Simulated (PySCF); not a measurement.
AlAt (charge −1, doublet)

```yaml
atoms:
  - { symbol: Al, position_ang: [0.0000, 0.0000, -2.5902] }
  - { symbol: At, position_ang: [0.0000, 0.0000, 0.3328] }
```

Core potentials replace the inner electrons of At.

These are results of PySCF, PBE0/def2-SVPD, non-relativistic Hamiltonian with scalar-relativistic core potentials where named, at a bond length of 2.923 Å, not measurements.

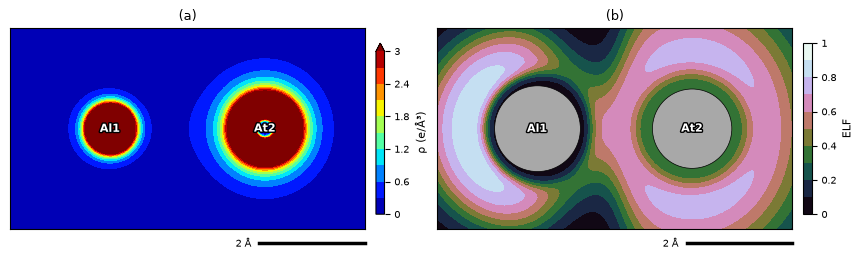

Figure 1. (a) electron density; (b) electron localisation function on a plane that holds the molecular axis. Grey discs cover the atomic cores in the ELF map.

### What does the map show?

Atoms in the plane: Al and At.
Al–At (2.92 Å): ρ at the midpoint is about 0.29 e/Å³, with its minimum of 0.21 e/Å³ about 1.1 Å from Al; the ELF peaks at about 0.65 in the valence shell of At, 1.4 Å from its nucleus, and is about 0.65 at the midpoint.
The ELF also peaks beside Al1, away from the bonds: non-bonding electrons, paired or unpaired.

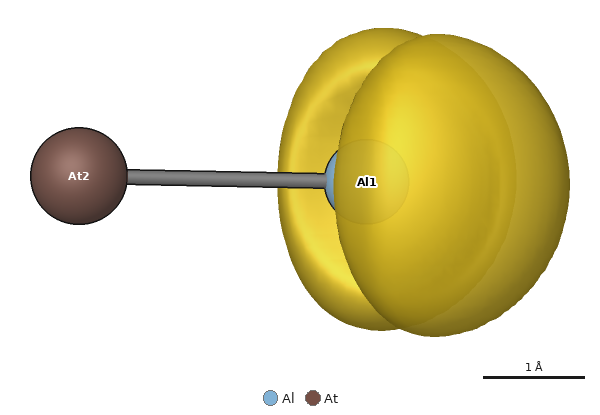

Figure 2. Isosurface of the electron localisation function at 0.9 (yellow), seen from one side. Only the valence region is drawn (cores and ρ < 0.01 e/Å³ removed).

### Describe the localisation domains.

The surface consists of two lobes on Al, pointing away from the bonds (non-bonding electrons).
